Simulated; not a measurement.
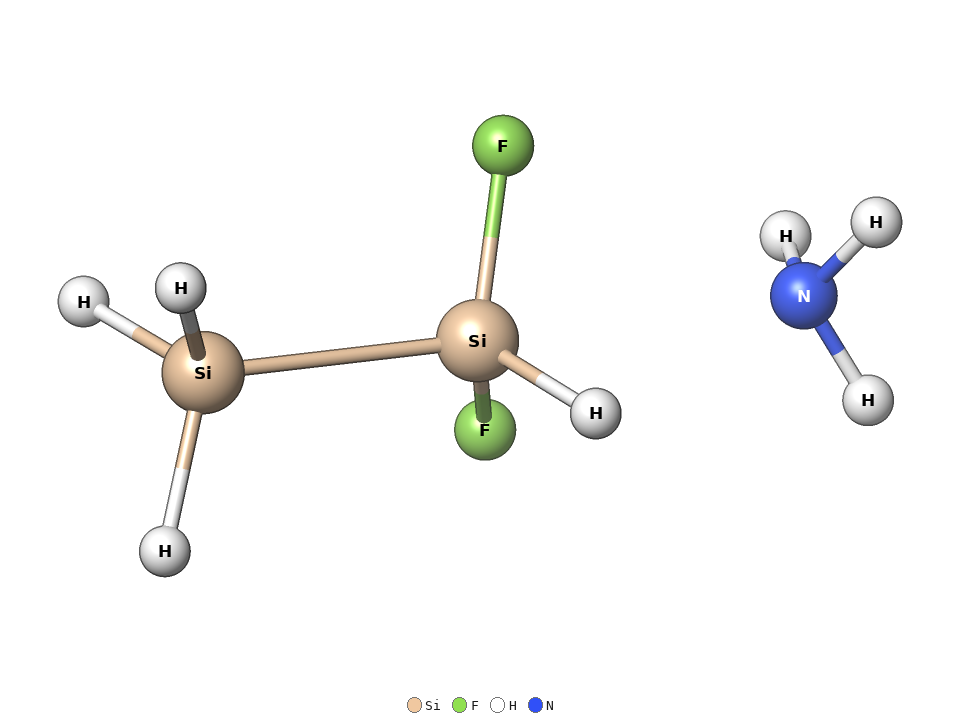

The picture comes from a calculation with the program.

Ball-and-stick drawing of a structure. Every bond is drawn as one stick, whatever its order.

> Count the atoms of each element.

F2H7NSi2, 12 atoms: 2 fluorine, 7 hydrogen, 1 nitrogen and 2 silicon. Judged by distances it falls into 2 fragments: F2H4Si2, NH3.

> Count the bonded pairs by element.

4 Si–H, 3 N–H, 2 F–Si, 1 Si–Si. Sticks follow a distance rule.

The PBE0-D4/def2-TZVP relaxation behind this (12 atoms in its input) took 78 s of wall time on one NVIDIA H100 GPU, with 5 threads of AMD EPYC 7R13. The host and GPU were shared, and the program was a development build.
